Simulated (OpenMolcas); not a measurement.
**C2H4AlCl (SMILES C=[CH][AlH][Cl]), step by step**

We compute a series of 8 runs (UHF/def2-SVP, CASSCF(4,4)/def2-SVP, CASPT2(4,4)/def2-SVP, CASPT2[IPEA 0](4,4)/def2-SVP, SC-NEVPT2(4,4)/def2-SVP, PC-NEVPT2(4,4)/def2-SVP, MC-PDFT[tPBE](4,4)/def2-SVP, MC-PDFT[ftPBE](4,4)/def2-SVP) of C2H4AlCl. 

Program for the calculation: OpenMolcas 26.06.

## 1. Starting point

C2H4AlCl: 8 atoms, total charge 0, spin state singlet. As SMILES, `C=[CH][AlH][Cl]`. The C2–H7 distance was set to 2.399 Å, away from the relaxed value. At this shape a bond of the SMILES string is far longer than usual.

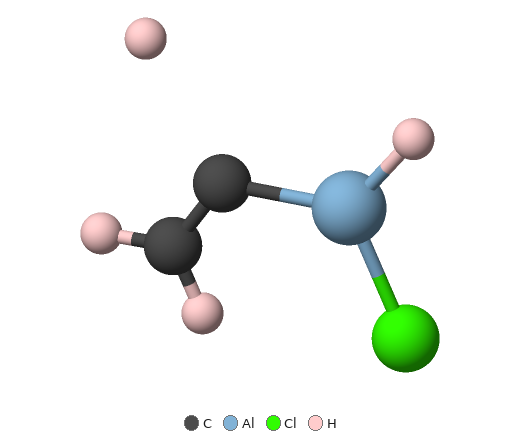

Viewed from a chosen angle; carbon dark grey, aluminium light blue, chlorine green, hydrogen pink.

## 2. The energy at UHF/def2-SVP (run 1)

step1.input reads:

```
&GATEWAY
  BASLIB
  $CurrDir
  BASISSET
  C.def2-SVP....
  C1 -1.285929 0.755287 -1.055191 angstrom
  C2 -0.469829 -0.069613 -0.394291 angstrom
  End of Basis
  BASISSET
  Al.def2-SVP....
  Al3 -0.645829 -1.985813 -0.531891 angstrom
  End of Basis
  BASISSET
  Cl.def2-SVP....
  Cl4 -2.189629 -2.704613 -1.767491 angstrom
  End of Basis
  BASISSET
  H.def2-SVP....
  H5 -2.081629 0.381787 -1.695591 angstrom
  H6 -1.202229 1.838487 -0.991191 angstrom
  H7 1.226800 0.936000 0.970800 angstrom
  H8 0.262371 -3.048313 0.197009 angstrom
  End of Basis

&SEWARD

&SCF
  UHF
  SCRAMBLE
  0.25
  PRORBITALS
  1
```

The basis set def2-SVP is read from a file made from the Basis Set Exchange's data (not shown).

Run with:

```sh
export MOLCAS_MEM=1860
pymolcas step1.input > step1.log
```

The program printed:

```text
--- Start Module: gateway ---
[...]
--- Stop Module: gateway /rc=_RC_ALL_IS_WELL_ ---
--- Start Module: seward ---
[...]
      Basis functions           84
--- Stop Module: seward /rc=_RC_ALL_IS_WELL_ ---
[...]
--- Start Module: scf ---
[...]
       Convergence after  32 Iterations
[...]
::    Total SCF energy                               -779.1240890806
[...]
      Total spin, S                                     0.6694159392
[...]
      Total electronic charge=   46.000000
      Total            charge=   -0.000000
[...]
      Dipole Moment (debye):
      Origin of the operator (angstrom)=   -1.2988   -1.5539   -1.0567
                   X=  2.0215E-01               Y=  9.7473E-01               Z=  1.5584E-01           Total=  1.0076E+00
      Quadrupole Moment (debye*angstrom):
[...]
--- Stop Module: scf /rc=_RC_ALL_IS_WELL_ ---
[...]
```

Wall time 8.7 s (1 thread of Arm Neoverse V2, shared host); peak memory 0.46 GiB.

## 3. A single-point energy at CASSCF(4,4)/def2-SVP (run 2)

step2.inp reads:

```
&GATEWAY
  BasLib
  $CurrDir
  BasisSet
  C.def2-SVP....
  C1 -1.285929 0.755287 -1.055191 angstrom
  C2 -0.469829 -0.069613 -0.394291 angstrom
  End of Basis
  BasisSet
  Al.def2-SVP....
  Al3 -0.645829 -1.985813 -0.531891 angstrom
  End of Basis
  BasisSet
  Cl.def2-SVP....
  Cl4 -2.189629 -2.704613 -1.767491 angstrom
  End of Basis
  BasisSet
  H.def2-SVP....
  H5 -2.081629 0.381787 -1.695591 angstrom
  H6 -1.202229 1.838487 -0.991191 angstrom
  H7 1.226800 0.936000 0.970800 angstrom
  H8 0.262371 -3.048313 0.197009 angstrom
  End of Basis

&SEWARD

&RASSCF
  FileOrb
  $CurrDir/step1.UnaOrb
  Spin
  1
  Nactel
  4 0 0
  Inactive
  21
  Ras2
  4
  OrbListing
  Nothing
  OrbAppear
  Compact
```

The basis set def2-SVP is read from a file made from the Basis Set Exchange's data (not shown).

Run with:

```sh
export MOLCAS_MEM=1860
pymolcas step2.inp > step2.log
```

The program printed:

```text
--- Start Module: gateway ---
[...]
--- Stop Module: gateway /rc=_RC_ALL_IS_WELL_ ---
--- Start Module: seward ---
[...]
      Basis functions           84
--- Stop Module: seward /rc=_RC_ALL_IS_WELL_ ---
[...]
--- Start Module: rasscf ---
[...]
      Number of active orbitals                  4
[...]
      Spin quantum number                      0.0
[...]
      Active orbitals                            4
[...]
      Number of CSFs                            20
[...]
      Number of root(s) required                 1
[...]
      Convergence after 11 iterations
[...]
      printout of CI-coefficients larger than  0.05 for root  1
      energy=    -779.160162
      conf/sym  1111     Coeff  Weight
             1  2200  -0.87104 0.75872
             6  2020   0.43630 0.19036
            10  udud   0.08902 0.00792
            14  0202   0.18314 0.03354
            20  0022  -0.09450 0.00893
      Natural orbitals and occupation numbers for root  1
      sym 1:   1.906574   1.592956   0.407099   0.093372
      ************************************************************************************************************************
      *                                                    Final results                                                     *
[...]
::    RASSCF root number  1 Total energy:   -779.16016157
[...]
      Total electronic charge=   46.000000
      Total            charge=   -0.000000
[...]
      Dipole Moment (debye):
      Origin of the operator (angstrom)=   -1.2988   -1.5539   -1.0567
                   X=  9.8434E-02               Y=  8.6262E-01               Z=  7.2501E-02           Total=  8.7124E-01
      Quadrupole Moment (debye*angstrom):
[...]
--- Stop Module: rasscf /rc=_RC_ALL_IS_WELL_ ---
[...]
```

It took 5.7 s on 1 thread of Arm Neoverse V2, shared host; peak memory 0.46 GiB.

## 4. A single-point energy at CASPT2(4,4)/def2-SVP (run 3)

step3.input reads:

```
* C2H4AlCl CASPT2
&GATEWAY
BasLib = $CurrDir
BasisSet
C.def2-SVP....
C1 -1.285929 0.755287 -1.055191 angstrom
C2 -0.469829 -0.069613 -0.394291 angstrom
End of Basis
BasisSet
Al.def2-SVP....
Al3 -0.645829 -1.985813 -0.531891 angstrom
End of Basis
BasisSet
Cl.def2-SVP....
Cl4 -2.189629 -2.704613 -1.767491 angstrom
End of Basis
BasisSet
H.def2-SVP....
H5 -2.081629 0.381787 -1.695591 angstrom
H6 -1.202229 1.838487 -0.991191 angstrom
H7 1.226800 0.936000 0.970800 angstrom
H8 0.262371 -3.048313 0.197009 angstrom
End of Basis
&SEWARD
&RASSCF
FileOrb = $CurrDir/step2.RasOrb
Spin = 1
Nactel = 4 0 0
Inactive = 21
Ras2 = 4
OrbListing = Nothing
OrbAppear = Compact
&CASPT2
IPEA = 0.25
Imaginary = 0.1
Frozen = 12
```

The basis set def2-SVP is read from a file made from the Basis Set Exchange's data (not shown).

Run with:

```sh
export MOLCAS_MEM=1860
pymolcas step3.input > step3.log
```

The program printed:

```text
--- Start Module: gateway ---
[...]
--- Stop Module: gateway /rc=_RC_ALL_IS_WELL_ ---
[...]
      Basis functions           84
[...]
--- Start Module: rasscf ---
[...]
      Number of active orbitals                  4
[...]
      Spin quantum number                      0.0
[...]
      Active orbitals                            4
[...]
      Number of CSFs                            20
[...]
      Number of root(s) required                 1
[...]
      Convergence after  4 iterations
[...]
      printout of CI-coefficients larger than  0.05 for root  1
      energy=    -779.160162
      conf/sym  1111     Coeff  Weight
             1  2200  -0.87104 0.75871
             6  2020   0.43630 0.19036
            10  udud   0.08902 0.00792
            14  0202   0.18314 0.03354
            20  0022  -0.09451 0.00893
      Natural orbitals and occupation numbers for root  1
      sym 1:   1.906573   1.592953   0.407102   0.093372
      ************************************************************************************************************************
      *                                                    Final results                                                     *
[...]
::    RASSCF root number  1 Total energy:   -779.16016157
[...]
      Total electronic charge=   46.000000
      Total            charge=   -0.000000
[...]
      Dipole Moment (debye):
      Origin of the operator (angstrom)=   -1.2988   -1.5539   -1.0567
                   X=  9.8456E-02               Y=  8.6263E-01               Z=  7.2520E-02           Total=  8.7125E-01
      Quadrupole Moment (debye*angstrom):
[...]
--- Stop Module: rasscf /rc=_RC_ALL_IS_WELL_ ---
[...]
--- Start Module: caspt2 ---
[...]
 ###    WARNING: User changed nr of frozen orbitals.                         ###
 ###############################################################################
[...]
      E2 (Variational):          -0.4056679436
      Total energy:            -779.5658295175
[...]
      Reference weight:           0.86786
[...]
::    CASPT2 Root  1     Total energy:   -779.56582952
[...]
--- Stop Module: caspt2 /rc=_RC_ALL_IS_WELL_ ---
[...]
```

It took 5.1 s on 1 thread of Arm Neoverse V2, shared host; peak memory 0.46 GiB.

Runs 4 to 7 aren't shown in full; the table further down has their settings and results.

## 5. A single-point energy at MC-PDFT[ftPBE](4,4)/def2-SVP (run 8)

step8.inp reads:

```
>>> EXPORT MOLCAS_PRINT=2

&GATEWAY
  BasLib=$CurrDir
  BasisSet
  C.def2-SVP....
  C1 -1.285929 0.755287 -1.055191 angstrom
  C2 -0.469829 -0.069613 -0.394291 angstrom
  End of Basis
  BasisSet
  Al.def2-SVP....
  Al3 -0.645829 -1.985813 -0.531891 angstrom
  End of Basis
  BasisSet
  Cl.def2-SVP....
  Cl4 -2.189629 -2.704613 -1.767491 angstrom
  End of Basis
  BasisSet
  H.def2-SVP....
  H5 -2.081629 0.381787 -1.695591 angstrom
  H6 -1.202229 1.838487 -0.991191 angstrom
  H7 1.226800 0.936000 0.970800 angstrom
  H8 0.262371 -3.048313 0.197009 angstrom
  End of Basis

&SEWARD

&RASSCF
  FileOrb=$CurrDir/step2.RasOrb
  Spin=1
  Nactel=4 0 0
  Inactive=21
  Ras2=4
  OrbListing=Nothing
  OrbAppear=Compact

&MCPDFT
  KSDFT=FT:PBE
```

The basis set def2-SVP is read from a file made from the Basis Set Exchange's data (not shown).

Run with:

```sh
export MOLCAS_MEM=1860
pymolcas step8.inp > step8.log
```

The program printed:

```text
--- Start Module: gateway ---
[...]
--- Stop Module: gateway /rc=_RC_ALL_IS_WELL_ ---
[...]
      Basis functions           84
[...]
--- Start Module: rasscf ---
[...]
      Number of active orbitals                  4
[...]
      Spin quantum number                      0.0
[...]
      Active orbitals                            4
[...]
      Number of CSFs                            20
[...]
      Number of root(s) required                 1
[...]
      Convergence after  4 iterations
[...]
      printout of CI-coefficients larger than  0.05 for root  1
      energy=    -779.160162
      conf/sym  1111     Coeff  Weight
             1  2200  -0.87104 0.75871
             6  2020   0.43630 0.19036
            10  udud   0.08902 0.00792
            14  0202   0.18314 0.03354
            20  0022  -0.09451 0.00893
      Natural orbitals and occupation numbers for root  1
      sym 1:   1.906573   1.592953   0.407102   0.093372
      ************************************************************************************************************************
      *                                                    Final results                                                     *
[...]
::    RASSCF root number  1 Total energy:   -779.16016157
[...]
      Total electronic charge=   46.000000
      Total            charge=   -0.000000
[...]
      Dipole Moment (debye):
      Origin of the operator (angstrom)=   -1.2988   -1.5539   -1.0567
                   X=  9.8456E-02               Y=  8.6263E-01               Z=  7.2520E-02           Total=  8.7125E-01
      Quadrupole Moment (debye*angstrom):
[...]
--- Stop Module: rasscf /rc=_RC_ALL_IS_WELL_ ---
[...]
--- Start Module: mcpdft ---
[...]
 ###    WARNING: Deprecation warning: KSDF should be replaced                ###
 ###    with FUNC keyword                                                    ###
 ###############################################################################
[...]
::    MCPDFT root number  1 Total energy:   -780.56820851
--- Stop Module: mcpdft /rc=_RC_ALL_IS_WELL_ ---
[...]
```

Run time: 5.1 s. Hardware: 1 thread of Arm Neoverse V2, shared host; peak memory 0.46 GiB.

## 6. The series

```csv
run,level,scramble,active rule,energy (Eh),dipole moment (D) of the reference,wall time
1,UHF/def2-SVP,0.25,–,-779.124089,1.01,8.7 s
2,"CASSCF(4,4)/def2-SVP",–,uhf natural orbitals,-779.160162,0.87,5.7 s
3,"CASPT2(4,4)/def2-SVP",–,uhf natural orbitals,-779.565830,0.87,5.1 s
4,"CASPT2[IPEA 0](4,4)/def2-SVP",–,uhf natural orbitals,-779.569548,0.87,5.1 s
5,"SC-NEVPT2(4,4)/def2-SVP",–,uhf natural orbitals,-779.564110,0.87,4.8 s
6,"PC-NEVPT2(4,4)/def2-SVP",–,uhf natural orbitals,-779.564463,0.87,4.8 s
7,"MC-PDFT[tPBE](4,4)/def2-SVP",–,uhf natural orbitals,-780.381939,0.87,5.1 s
8,"MC-PDFT[ftPBE](4,4)/def2-SVP",–,uhf natural orbitals,-780.568209,0.87,5.1 s
```

## 7. Summary of results

```
                                                           quantity          value
                  run 8, MC-PDFT[ftPBE](4,4)/def2-SVP: total energy  -780.56821 Eh
run 8, MC-PDFT[ftPBE](4,4)/def2-SVP: dipole moment (CASSCF density)         0.87 D
```

In words: Below the UHF energy at the same shape and in the same basis (def2-SVP): CASSCF(4,4) -36.1 mEh; CASPT2(4,4) -441.7 mEh; CASPT2[IPEA 0](4,4) -445.5 mEh; SC-NEVPT2(4,4) -440.0 mEh; PC-NEVPT2(4,4) -440.4 mEh. Active-space methods hold only the correlation inside their space unless a perturbation or CI step follows. Spin contamination of the reference: run 1 ⟨S²⟩ = 1.12. Where it is this large, the reference is a mixture of spin states, and values that rest on it are in doubt. All runs together took 44 s, the longest 8.7 s.
